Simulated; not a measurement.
## Single-point calculation, with input and output: BHCl

BHCl, multiplicity 2, computed with PBE/def2-TZVPP, UKS.

The geometry was optimised with B3LYP/def2-SVP.

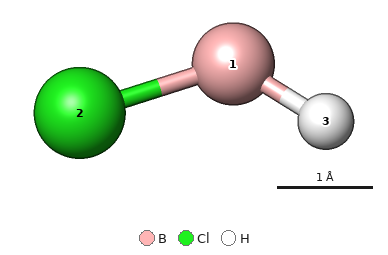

Fig. 1: The input geometry (ball-and-stick view, seen at a tilt; atoms are numbered from 1 in the order of the input).

**Results in brief**

```json
{"quantity": "outcome", "value": "converged"}
{"quantity": "total energy", "value": "−485.382325 hartree"}
{"quantity": "basis functions", "value": "87"}
{"quantity": "⟨S²⟩", "value": "0.753"}
{"quantity": "SCF solution under orbital rotations", "value": "stable"}
{"quantity": "hardware", "value": "1 thread of Arm Neoverse V2, 128 GiB of memory available, shared host"}
{"quantity": "wall time", "value": "1.4 s"}
{"quantity": "peak memory", "value": "0.12 GiB"}
```

**Input**
```yaml
crystal:
  periodic: [false, false, false]
  atoms:
    - {symbol: B, position_ang: [0.385383, -0.142700, 0.519746]}
    - {symbol: Cl, position_ang: [0.518163, 1.195259, 1.600849]}
    - {symbol: H, position_ang: [0.924754, -1.204059, 0.706204]}
basis:
  gaussian: {orbitals: def2-TZVPP}
magnetization: {spin_polarized: true, initial_magnetization: 1}
hamiltonian: {xc: {name: PBE}}
```

Run as:
```bash
dft run molecule.yaml --threads 1 --pin off --max-ram 3480MiB --events-out events.jsonl --progress --plain --runs-dir runs
```

**What the program printed**
```
Functional definition: PBE
  name "PBE"
  parameter kappa = 0.804
  parameter beta = 0.06672455060314922
  exchange = pbe_x(kappa = kappa, mu = beta*pi^2/3)
  correlation = pbe_c(beta = beta)
522 factors; their error is unknown
mean field evaluation 1: about -13206.1163 eV, gradient 1.7e1 eV
mean field evaluation 2: about -13203.9403 eV, gradient 2.6e1 eV
mean field evaluation 4: about -13207.9337 eV, gradient 9.4e-1 eV
mean field evaluation 8: about -13207.9259 eV, gradient 2.7e-2 eV
mean field evaluation 16: about -13207.9259 eV, gradient 5.6e-6 eV
mean field -13207.92588690 eV, -485.3823236898 hartree, gradient 5.6e-6 eV, S^2 0.752538; 0 other end points of the search recorded, 0 dependent functions left out
reference -13207.92592104 eV, -485.3823249446 hartree; 12, 11 occupied and 75, 76 virtual orbitals, 522 factors
Total energy: -13207.92592104 eV, -485.3823249446 hartree
```
